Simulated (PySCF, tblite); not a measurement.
# C₄H₈O₂: Lewis adducts, NMR shifts, part 2 of 4

tblite 0.8.0 and PySCF 2.14.0. Atoms count from 0. Earlier steps stand in the parts before.

## 10. Single point (C4H8O2): wB97X-D3(BJ)/ma-def2-TZVP

Geometry: PBE0-D3(BJ)/ma-def2-SVP.

The job: settings as JSON, then the geometry in Å.

```
{"job": {"kind": "sp", "xc": "wB97X", "basis": "ma-def2-TZVP", "d3": "d3bj", "grid": 2}, "charge": 0, "multiplicity": 1}
C     -1.184837    -1.196418     0.080793
C     -0.268381     0.002904     0.169528
C     -0.402269     0.958943    -0.998876
O      1.079757    -0.513730     0.214655
C      2.000017     0.191050     0.858624
O      1.828499     1.236148     1.424229
H     -2.234204    -0.867434     0.068757
H     -1.042500    -1.866727     0.940404
H     -0.991235    -1.767118    -0.840110
H     -0.439731     0.549376     1.111022
H      0.281116     1.812338    -0.889622
H     -0.182826     0.445179    -1.947318
H     -1.429113     1.350731    -1.047599
H      2.974210    -0.337867     0.803170
```

What it wrote:

```text
coarse grid: 11480 points
cycle   1  E = -307.7781273453  dE =  9.719e-01  |g| = 9.161e-01  |ddm| = 2.588e+00
cycle   2  E = -307.7147441472  dE =  6.338e-02  |g| = 1.168e+00  |ddm| = 1.345e+00
cycle   3  E = -307.9388136831  dE = -2.241e-01  |g| = 1.210e-01  |ddm| = 7.382e-01
cycle   4  E = -307.9407620090  dE = -1.948e-03  |g| = 6.567e-02  |ddm| = 1.030e-01
cycle   5  E = -307.9414974131  dE = -7.354e-04  |g| = 9.833e-03  |ddm| = 5.301e-02
cycle   6  E = -307.9415223712  dE = -2.496e-05  |g| = 3.480e-03  |ddm| = 1.608e-02
cycle   7  E = -307.9415263072  dE = -3.936e-06  |g| = 8.897e-04  |ddm| = 6.158e-03
final grid: 110224 points
cycle   8  E = -307.9342130589  dE = -5.356e-05  |g| = 6.320e-03  |ddm| = 5.272e-02
cycle   9  E = -307.9342129519  dE =  1.070e-07  |g| = 6.507e-03  |ddm| = 8.648e-03
cycle  10  E = -307.9342195175  dE = -6.566e-06  |g| = 4.241e-04  |ddm| = 3.383e-03
cycle  11  E = -307.9342195484  dE = -3.091e-08  |g| = 2.426e-04  |ddm| = 7.471e-04
cycle  12  E = -307.9342195605  dE = -1.211e-08  |g| = 6.620e-05  |ddm| = 2.373e-04
cycle  13  E = -307.9342195614  dE = -8.495e-10  |g| = 3.079e-05  |ddm| = 7.368e-05
converged SCF energy = -307.9342195614
```

Wall time 16 s (1 thread of Arm Neoverse V2, shared host); peak memory 1.1 GiB.

## 11. Single point (H−): wB97X-D3(BJ)/aug-cc-pVQZ

Geometry: atom.

The job: settings as JSON, then the geometry in Å.

```
{"job": {"kind": "sp", "xc": "wB97X", "basis": "aug-cc-pVQZ", "d3": "d3bj", "grid": 2}, "charge": -1, "multiplicity": 1}
H      0.000000     0.000000     0.000000
```

What it wrote:

```text
coarse grid: 624 points
cycle   1  E = -0.4794171054  dE = -1.015e-01  |g| = 2.527e-01  |ddm| = 6.582e-01
cycle   2  E = -0.5381722538  dE = -5.876e-02  |g| = 6.336e-02  |ddm| = 1.032e+00
cycle   3  E = -0.5395372407  dE = -1.365e-03  |g| = 2.038e-02  |ddm| = 1.567e-01
cycle   4  E = -0.5398348211  dE = -2.976e-04  |g| = 2.496e-03  |ddm| = 1.030e-01
cycle   5  E = -0.5398453937  dE = -1.057e-05  |g| = 5.428e-04  |ddm| = 2.809e-02
cycle   6  E = -0.5398459074  dE = -5.137e-07  |g| = 1.745e-05  |ddm| = 7.888e-03
final grid: 5376 points
cycle   7  E = -0.5398580152  dE = -5.689e-08  |g| = 8.060e-05  |ddm| = 2.055e-03
cycle   8  E = -0.5398580206  dE = -5.463e-09  |g| = 2.445e-05  |ddm| = 4.099e-04
converged SCF energy = -0.5398580206
```

It took 0.07 s on 1 thread of Arm Neoverse V2, shared host.

## 12. Single point (C4H8O2): wB97X-D3(BJ)/ma-def2-TZVP in dichloromethane

Geometry: PBE0-D3(BJ)/ma-def2-SVP.

The job: settings as JSON, then the geometry in Å.

```
{"job": {"kind": "sp", "xc": "wB97X", "basis": "ma-def2-TZVP", "d3": "d3bj", "grid": 2, "solvent": "dichloromethane"}, "charge": 0, "multiplicity": 1}
C     -1.184837    -1.196418     0.080793
C     -0.268381     0.002904     0.169528
C     -0.402269     0.958943    -0.998876
O      1.079757    -0.513730     0.214655
C      2.000017     0.191050     0.858624
O      1.828499     1.236148     1.424229
H     -2.234204    -0.867434     0.068757
H     -1.042500    -1.866727     0.940404
H     -0.991235    -1.767118    -0.840110
H     -0.439731     0.549376     1.111022
H      0.281116     1.812338    -0.889622
H     -0.182826     0.445179    -1.947318
H     -1.429113     1.350731    -1.047599
H      2.974210    -0.337867     0.803170
```

What it wrote:

```text
final grid: 110224 points
cycle   1  E = -307.9411075357  dE = -6.017e-04  |g| = 2.551e-02  |ddm| = 1.633e-01
cycle   2  E = -307.9411079881  dE = -4.525e-07  |g| = 3.002e-02  |ddm| = 4.554e-02
cycle   3  E = -307.9412558437  dE = -1.479e-04  |g| = 3.311e-03  |ddm| = 1.694e-02
cycle   4  E = -307.9412606313  dE = -4.788e-06  |g| = 2.088e-03  |ddm| = 1.030e-02
cycle   5  E = -307.9412616976  dE = -1.066e-06  |g| = 4.081e-04  |ddm| = 3.129e-03
cycle   6  E = -307.9412617688  dE = -7.117e-08  |g| = 9.458e-05  |ddm| = 9.272e-04
cycle   7  E = -307.9412617752  dE = -6.419e-09  |g| = 3.277e-05  |ddm| = 3.948e-04
converged SCF energy = -307.9412617752
```

Run time: 16 s. Hardware: 1 thread of Arm Neoverse V2, shared host; peak memory 1.3 GiB.

## 13. Single point (H−): wB97X-D3(BJ)/aug-cc-pVQZ in dichloromethane

Geometry: atom.

The job: settings as JSON, then the geometry in Å.

```
{"job": {"kind": "sp", "xc": "wB97X", "basis": "aug-cc-pVQZ", "d3": "d3bj", "grid": 2, "solvent": "dichloromethane"}, "charge": -1, "multiplicity": 1}
H      0.000000     0.000000     0.000000
```

What it wrote:

```text
final grid: 5376 points
cycle   1  E = -0.6473875794  dE = -2.108e-02  |g| = 5.919e-02  |ddm| = 5.082e-01
cycle   2  E = -0.6505879401  dE = -3.200e-03  |g| = 2.151e-02  |ddm| = 2.311e-01
cycle   3  E = -0.6512477756  dE = -6.598e-04  |g| = 2.206e-03  |ddm| = 1.373e-01
cycle   4  E = -0.6512569050  dE = -9.129e-06  |g| = 7.750e-05  |ddm| = 1.744e-02
cycle   5  E = -0.6512569083  dE = -3.271e-09  |g| = 7.332e-06  |ddm| = 3.832e-04
converged SCF energy = -0.6512569083
```

Run time: 0.06 s. Hardware: 1 thread of Arm Neoverse V2, shared host.

## 14. Optimising the geometry with GFN2-xTB

This step treats C5H11O2−, `CC(C)O[C@@H](C)[O-]`.

The job: settings as JSON, then the geometry in Å.

```
{"job": {"kind": "relax", "xc": "GFN2-xTB", "basis": "xTB"}, "charge": -1, "multiplicity": 1}
C     -1.168600    -1.202500     0.075500
C     -0.279100     0.011600     0.146500
C     -0.384800     0.951300    -0.995700
O      1.077300    -0.499100     0.194100
C      1.996800     0.187200     0.870000
O      1.817500     1.234400     1.415500
H     -2.233800    -0.861600     0.057800
H     -1.031100    -1.857700     0.945400
H     -0.982200    -1.774000    -0.841300
H     -0.449100     0.546700     1.116300
H      0.274200     1.808400    -0.896500
H     -0.191300     0.438500    -1.947400
H     -1.440300     1.353100    -1.031000
H      2.981600    -0.339800     0.794300
C      2.670500     1.184700    -0.108600
H      3.751800     0.924500    -0.191500
H      2.204200     1.114300    -1.110200
H      2.581200     2.198700     0.264200
```

What it wrote:

```text
step      E/eV     max force
  0    -663.86512   21.488
  1    -667.52857    6.710
  2    -668.93458    3.327
  3    -669.48493    2.269
  4    -669.75757    1.542
  5    -669.91317    1.611
  6    -670.03205    0.724
  7    -670.07287    0.528
  8    -670.09767    0.319
  9    -670.10561    0.303
 10    -670.11125    0.223
 11    -670.11714    0.196
 12    -670.12370    0.235
 13    -670.13087    0.277
 14    -670.13728    0.288
 15    -670.14222    0.235
 16    -670.14576    0.182
 17    -670.14827    0.182
 18    -670.15086    0.175
 19    -670.15408    0.222
 20    -670.15730    0.195
 21    -670.16004    0.131
 22    -670.16238    0.144
 23    -670.16475    0.195
 24    -670.16713    0.188
 25    -670.16894    0.110
 26    -670.17017    0.091
 27    -670.17129    0.096
 28    -670.17273    0.129
 29    -670.17475    0.126
 30    -670.17747    0.134
 31    -670.18075    0.151
 32    -670.18446    0.171
 33    -670.18880    0.197
 34    -670.19353    0.170
 35    -670.19820    0.181
 36    -670.20318    0.157
 37    -670.20861    0.223
 38    -670.21251    0.217
 39    -670.21267    0.499
 40    -670.22024    0.182
 41    -670.22309    0.140
 42    -670.23016    0.168
 43    -670.23318    0.143
 44    -670.23860    0.126
 45    -670.24158    0.125
 46    -670.24344    0.198
 47    -670.24682    0.139
 48    -670.25024    0.152
 49    -670.25360    0.136
 50    -670.25555    0.125
 51    -670.25754    0.110
 52    -670.25900    0.092
 53    -670.25996    0.097
 54    -670.26102    0.076
 55    -670.26226    0.065
 56    -670.26342    0.072
 57    -670.26386    0.054
 58    -670.26430    0.045
 59    -670.26462    0.044
 60    -670.26491    0.043
 61    -670.26519    0.038
 62    -670.26540    0.032
 63    -670.26554    0.026
 64    -670.26563    0.025
 65    -670.26572    0.026
 66    -670.26580    0.028
 67    -670.26589    0.024
 68    -670.26596    0.022
 69    -670.26603    0.021
 70    -670.26611    0.021
 71    -670.26621    0.029
 72    -670.26632    0.027
 73    -670.26644    0.023
 74    -670.26653    0.023
 75    -670.26662    0.022
 76    -670.26671    0.021
 77    -670.26681    0.023
 78    -670.26691    0.021
 79    -670.26700    0.023
 80    -670.26708    0.023
 81    -670.26718    0.025
 82    -670.26729    0.031
 83    -670.26741    0.031
 84    -670.26755    0.035
 85    -670.26768    0.040
 86    -670.26782    0.037
 87    -670.26794    0.025
 88    -670.26802    0.019
 89    -670.26808    0.019
 90    -670.26813    0.014
 91    -670.26816    0.010
 92    -670.26817    0.007
```

Step by step: (not every step is listed)

```tsv
step	energy from step 0 (eV)	largest force (eV/Å)
0	0.0000	21.4882
1	-3.6634	6.7095
2	-5.0695	3.3273
3	-5.6198	2.2695
4	-5.8924	1.5425
5	-6.0480	1.6114
6	-6.1669	0.7237
7	-6.2077	0.5283
8	-6.2325	0.3186
15	-6.2771	0.2352
22	-6.2973	0.1438
29	-6.3096	0.1262
36	-6.3381	0.1565
43	-6.3681	0.1434
50	-6.3904	0.1252
57	-6.3987	0.0541
64	-6.4005	0.0251
71	-6.4011	0.0289
78	-6.4018	0.0207
85	-6.4026	0.0400
87	-6.4028	0.0252
88	-6.4029	0.0186
89	-6.4030	0.0189
90	-6.4030	0.0145
91	-6.4030	0.0105
92	-6.4031	0.0071
```

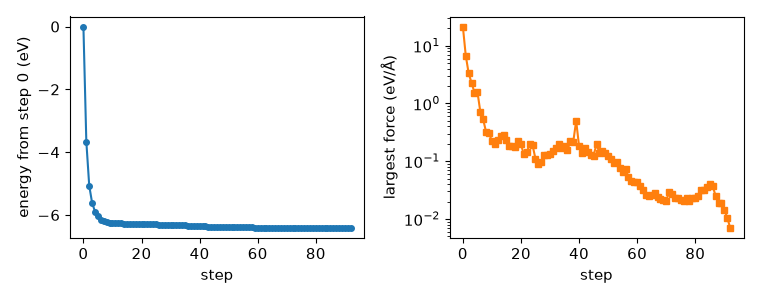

Energy and force, step by step.

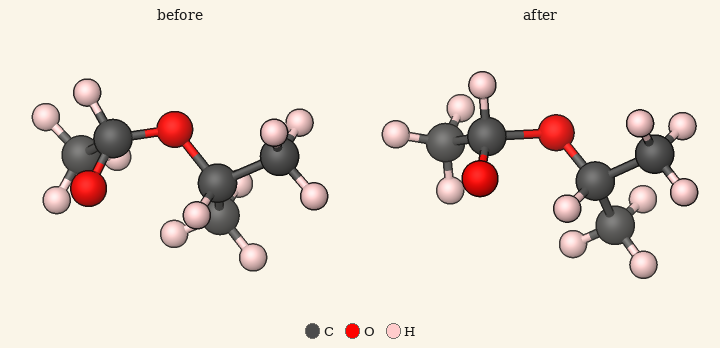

Before and after, at one scale.

Close pairs (by a distance rule), those that changed most:

```tsv
bond	before (Å)	after (Å)	change (Å)
O3–C4	1.332	1.580	+0.249
C4–O5	1.194	1.266	+0.072
C1–O3	1.450	1.382	-0.068
C1–C2	1.483	1.538	+0.055
C2–H12	1.130	1.090	-0.040
C0–C1	1.507	1.537	+0.031
C0–H6	1.119	1.090	-0.028
C14–H15	1.115	1.090	-0.025
```

The end geometry stands in the next job.

## 15. Infrared spectrum with GFN2-xTB

The job: settings as JSON, then the geometry in Å.

```
{"job": {"kind": "ir", "xc": "GFN2-xTB", "basis": "xTB"}, "charge": -1, "multiplicity": 1}
C     -1.108152    -1.163650     0.126199
C     -0.223270     0.086136    -0.008700
C     -0.799418     1.022586    -1.084531
O      1.085634    -0.261983    -0.284102
C      2.110264     0.286629     0.786510
O      1.567145     0.833917     1.790802
H     -2.127637    -0.887325     0.396203
H     -0.699058    -1.811216     0.897274
H     -1.125591    -1.713935    -0.814902
H     -0.204679     0.622044     0.965291
H     -0.167249     1.901959    -1.175921
H     -0.827420     0.514796    -2.048967
H     -1.808637     1.337242    -0.817759
H      2.676615    -0.680633     0.985722
C      3.047243     1.173329    -0.090009
H      3.940476     1.423521     0.483008
H      3.329753     0.641852    -0.996403
H      2.528752     2.093352    -0.352442
```

What it wrote:

```text
mode    cm-1     km/mol
  1      34.5      6.85
  2      61.3      2.69
  3     174.6      0.80
  4     180.1      0.46
  5     194.3      7.10
  6     243.3     11.42
  7     283.2      5.14
  8     355.1     12.06
  9     413.2      8.37
 10     424.3     22.76
 11     482.7     14.74
 12     597.1    246.07
 13     637.3      4.91
 14     863.0     37.60
 15     879.5     23.86
 16     923.0      0.23
 17     948.8      1.56
 18     976.4     66.45
 19     989.4     25.87
 20    1038.8     61.86
 21    1115.6     53.13
 22    1157.5      5.63
 23    1167.4    195.73
 24    1264.7     40.33
 25    1303.8     27.06
 26    1309.9     14.70
 27    1334.8      5.98
 28    1351.5     17.19
 29    1371.6      0.41
 30    1383.2      0.71
 31    1446.6    442.86
 32    1490.6      0.94
 33    1493.0     10.92
 34    1497.4      1.92
 35    1502.5     11.34
 36    1504.3      1.21
 37    1513.2      0.25
 38    2353.6    478.50
 39    2725.7     44.40
 40    2978.2      1.90
 41    2981.2    144.74
 42    2985.9    164.89
 43    2987.2      1.70
 44    2994.1    112.33
 45    3001.9    105.08
 46    3011.8     65.34
 47    3037.5     65.91
 48    3038.6     21.30
ZPE 394.785  H(298)-E 421.378  G(298)-E 307.884 kJ/mol  S 380.66 J/(mol K)
```

Which atoms move in the most intense modes:

```tsv
cm⁻¹	km/mol	atoms
597	246.1	O3 35 %, C4 30 %
1167	195.7	C1 39 %, H13 11 %
1447	442.9	C4 52 %, O5 22 %, H13 11 %
2354	478.5	H13 95 %
2981	144.7	H15 89 %
2986	164.9	H6 40 %, H12 38 %
2994	112.3	H8 43 %, H11 38 %
3002	105.1	H16 92 %
```

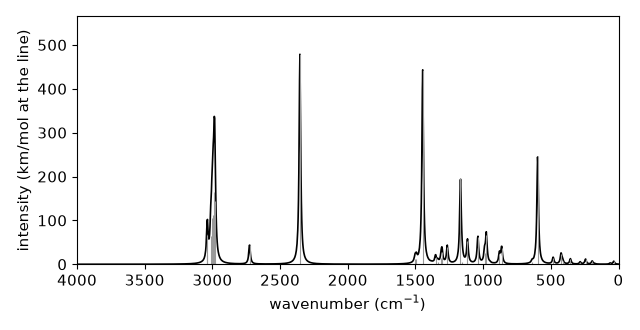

The infrared spectrum from these modes, unscaled. Lines are broadened to a width of 14 cm⁻¹ (Lorentzian).

## 16. Optimising the geometry at PBE0-D3(BJ)/ma-def2-SVP

This step treats C5H11O2−, `CC(C)O[C@@H](C)[O-]`.

Settings changed since step 15:

```diff
@@ -1,2 +1,2 @@
-{"job": {"kind": "ir", "xc": "GFN2-xTB", "basis": "xTB"}, "charge": -1, "multiplicity": 1}
+{"job": {"xc": "PBE0", "basis": "ma-def2-SVP", "d3": "d3bj", "grid": 1, "kind": "geom"}, "charge": -1, "multiplicity": 1}
 C     -1.108152    -1.163650     0.126199
```

What it wrote:

```text
step   0  E = -346.97955754  max force = 0.015537
step   1  E = -346.98176298  max force = 0.004387
step   2  E = -346.98190274  max force = 0.000546
step   3  E = -346.98231327  max force = 0.004911
step   4  E = -346.98249991  max force = 0.001705
step   5  E = -346.98264849  max force = 0.002605
step   6  E = -346.98288009  max force = 0.006062
step   7  E = -346.98294390  max force = 0.006136
step   8  E = -346.98311126  max force = 0.002591
step   9  E = -346.98315745  max force = 0.001408
step  10  E = -346.98316717  max force = 0.000948
step  11  E = -346.98318150  max force = 0.000456
step  12  E = -346.98318717  max force = 0.000384
optimisation converged
```

Run time: 2.6 min. Hardware: 1 thread of Arm Neoverse V2, shared host; peak memory 1 GiB.

Step by step:

```tsv
step	energy from step 0 (eV)	largest force component (eV/Å)
0	0.0000	0.7989
1	-0.0600	0.2256
2	-0.0638	0.0281
3	-0.0750	0.2525
4	-0.0801	0.0877
5	-0.0841	0.1340
6	-0.0904	0.3117
7	-0.0921	0.3155
8	-0.0967	0.1332
9	-0.0980	0.0724
10	-0.0982	0.0487
11	-0.0986	0.0234
12	-0.0988	0.0197
```

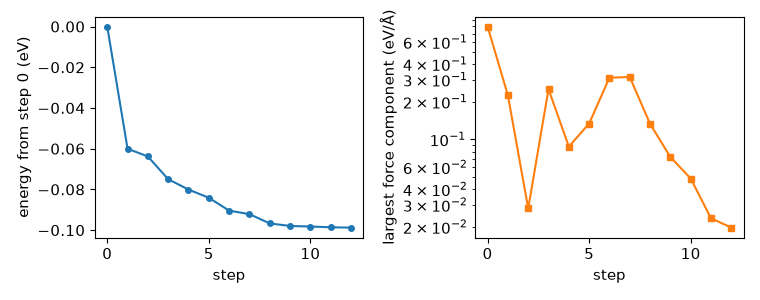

Energy and force, step by step.

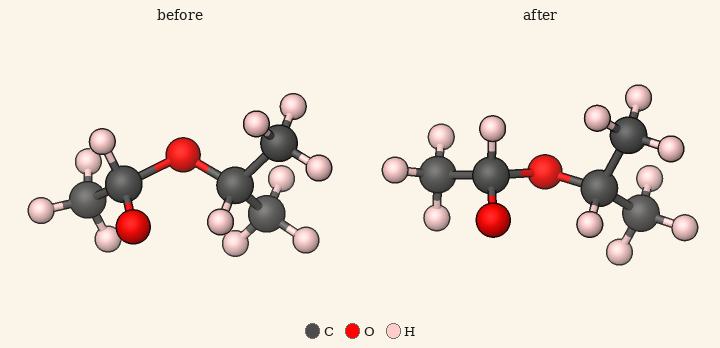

The geometry before (left) and after (right).

Distances of close pairs at the start and the end, largest changes first:

```tsv
bond	before (Å)	after (Å)	change (Å)
O3–C4	1.580	1.539	-0.041
C4–C14	1.560	1.537	-0.023
C4–O5	1.266	1.287	+0.021
C1–C2	1.538	1.522	-0.016
C14–H16	1.088	1.104	+0.016
C0–H6	1.090	1.105	+0.015
C14–H17	1.088	1.103	+0.014
C2–H10	1.087	1.101	+0.014
```

The end geometry stands in the next job.

```tsv
at the end point	value
point group (found at 0.08 Å tolerance)	C1
rotational constants (GHz, main isotopes)	4.480, 1.586, 1.462
```

## 17. Harmonic vibrations (C₅H₁₁O₂−): PBE0-D3(BJ)/ma-def2-SVP

The job: settings as JSON, then the geometry in Å.

```
{"job": {"xc": "PBE0", "basis": "ma-def2-SVP", "d3": "d3bj", "grid": 2, "kind": "hessian"}, "charge": -1, "multiplicity": 1}
C     -0.843454    -1.048333     0.042991
C     -0.322269     0.384011    -0.096513
C     -1.117870     1.170215    -1.128784
O      1.017409     0.409565    -0.458444
C      1.972223     0.278715     0.741078
O      1.572468     0.888100     1.802213
H     -1.899304    -1.067669     0.367470
H     -0.246119    -1.590811     0.791629
H     -0.761453    -1.586882    -0.917596
H     -0.415955     0.879199     0.892781
H     -0.742750     2.204039    -1.181267
H     -1.006435     0.719043    -2.130668
H     -2.193092     1.196954    -0.878534
H      2.054849    -0.855481     0.839098
C      3.291903     0.767022     0.122725
H      4.111168     0.584968     0.837444
H      3.516491     0.253043    -0.828387
H      3.218080     1.851978    -0.059673
```

What it wrote:

```text
coarse grid: 14424 points
cycle   1  E = -346.6809448809  dE =  5.836e-01  |g| = 1.021e+00  |ddm| = 4.384e+00
cycle   2  E = -342.0037962491  dE =  4.677e+00  |g| = 3.090e+00  |ddm| = 8.824e+02
cycle   3  E = -346.7616409225  dE = -4.758e+00  |g| = 8.006e-01  |ddm| = 8.821e+02
cycle   4  E = -346.9002870624  dE = -1.386e-01  |g| = 2.651e-01  |ddm| = 1.092e+00
cycle   5  E = -346.9117208471  dE = -1.143e-02  |g| = 2.140e-01  |ddm| = 9.750e-01
cycle   6  E = -346.9208360693  dE = -9.115e-03  |g| = 3.357e-02  |ddm| = 4.418e-01
cycle   7  E = -346.9210569500  dE = -2.209e-04  |g| = 1.089e-02  |ddm| = 7.590e-02
cycle   8  E = -346.9210835685  dE = -2.662e-05  |g| = 3.648e-03  |ddm| = 1.937e-02
cycle   9  E = -346.9210862670  dE = -2.699e-06  |g| = 5.693e-04  |ddm| = 5.809e-03
final grid: 137552 points
cycle  10  E = -346.9832548479  dE = -3.100e-05  |g| = 1.265e-02  |ddm| = 1.057e-01
cycle  11  E = -346.9832112337  dE =  4.361e-05  |g| = 1.966e-02  |ddm| = 4.774e-02
cycle  12  E = -346.9832872874  dE = -7.605e-05  |g| = 1.794e-03  |ddm| = 3.774e-02
cycle  13  E = -346.9832880235  dE = -7.361e-07  |g| = 2.747e-04  |ddm| = 5.829e-03
cycle  14  E = -346.9832880297  dE = -6.235e-09  |g| = 2.157e-04  |ddm| = 9.250e-04
cycle  15  E = -346.9832880390  dE = -9.239e-09  |g| = 2.366e-05  |ddm| = 3.749e-04
cycle  16  E = -346.9832880391  dE = -1.336e-10  |g| = 7.615e-06  |ddm| = 1.075e-04
cycle  17  E = -346.9832880391  dE = -1.489e-11  |g| = 1.677e-06  |ddm| = 1.778e-05
converged SCF energy = -346.9832880391

mode    cm-1
  1      47.1
  2      84.2
  3     189.3
  4     227.1
  5     235.6
  6     259.8
  7     291.6
  8     372.2
  9     413.7
 10     456.9
 11     508.4
 12     613.5
 13     677.1
 14     852.7
 15     887.3
 16     907.6
 17     926.9
 18     997.3
 19    1013.6
 20    1096.8
 21    1151.9
 22    1172.3
 23    1197.0
 24    1278.8
 25    1319.1
 26    1324.2
 27    1334.7
 28    1350.2
 29    1369.5
 30    1389.2
 31    1429.5
 32    1441.0
 33    1443.8
 34    1450.8
 35    1454.6
 36    1466.1
 37    1474.2
 38    2611.5
 39    2993.4
 40    3017.8
 41    3020.0
 42    3024.5
 43    3101.4
 44    3109.0
 45    3119.3
 46    3133.6
 47    3137.8
 48    3141.1
ZPE 403.827  H(298)-E 429.455  G(298)-E 318.280 kJ/mol  S 372.88 J/(mol K)
```

It took 18 min on 1 thread of Arm Neoverse V2, shared host; peak memory 3 GiB.

Zero-point energy 403.83 kJ/mol (xTB gave 394.79).

## 18. Single point (C₅H₁₁O₂−): wB97X-D3(BJ)/ma-def2-TZVP

Geometry: PBE0-D3(BJ)/ma-def2-SVP.

Settings changed since step 17:

```diff
@@ -1,2 +1,2 @@
-{"job": {"xc": "PBE0", "basis": "ma-def2-SVP", "d3": "d3bj", "grid": 2, "kind": "hessian"}, "charge": -1, "multiplicity": 1}
+{"job": {"kind": "sp", "xc": "wB97X", "basis": "ma-def2-TZVP", "d3": "d3bj", "grid": 2}, "charge": -1, "multiplicity": 1}
 C     -0.843454    -1.048333     0.042991
```

What it wrote:

```text
coarse grid: 14424 points
cycle   1  E = -347.6574738602  dE =  8.534e-01  |g| = 1.090e+00  |ddm| = 2.880e+00
cycle   2  E = -347.4800164974  dE =  1.775e-01  |g| = 1.504e+00  |ddm| = 3.724e+01
cycle   3  E = -347.8954211406  dE = -4.154e-01  |g| = 1.509e-01  |ddm| = 3.547e+01
cycle   4  E = -347.8987317033  dE = -3.311e-03  |g| = 9.095e-02  |ddm| = 5.745e-01
cycle   5  E = -347.9001776117  dE = -1.446e-03  |g| = 1.758e-02  |ddm| = 5.261e-01
cycle   6  E = -347.9002534811  dE = -7.587e-05  |g| = 5.226e-03  |ddm| = 2.103e-01
cycle   7  E = -347.9002642533  dE = -1.077e-05  |g| = 9.803e-04  |ddm| = 1.075e-01
cycle   8  E = -347.9002654233  dE = -1.170e-06  |g| = 4.445e-04  |ddm| = 4.671e-02
final grid: 137552 points
cycle   9  E = -347.8900347614  dE = -6.876e-05  |g| = 6.583e-03  |ddm| = 7.863e-02
cycle  10  E = -347.8900342129  dE =  5.485e-07  |g| = 7.052e-03  |ddm| = 1.497e-02
cycle  11  E = -347.8900422212  dE = -8.008e-06  |g| = 5.395e-04  |ddm| = 7.197e-03
cycle  12  E = -347.8900422922  dE = -7.096e-08  |g| = 2.318e-04  |ddm| = 3.122e-03
cycle  13  E = -347.8900423096  dE = -1.742e-08  |g| = 4.261e-05  |ddm| = 1.323e-03
cycle  14  E = -347.8900423113  dE = -1.688e-09  |g| = 1.542e-05  |ddm| = 8.964e-04
converged SCF energy = -347.8900423113
```

It took 31 s on 1 thread of Arm Neoverse V2, shared host; peak memory 1.5 GiB.

(Continued in part 3 of 4.)
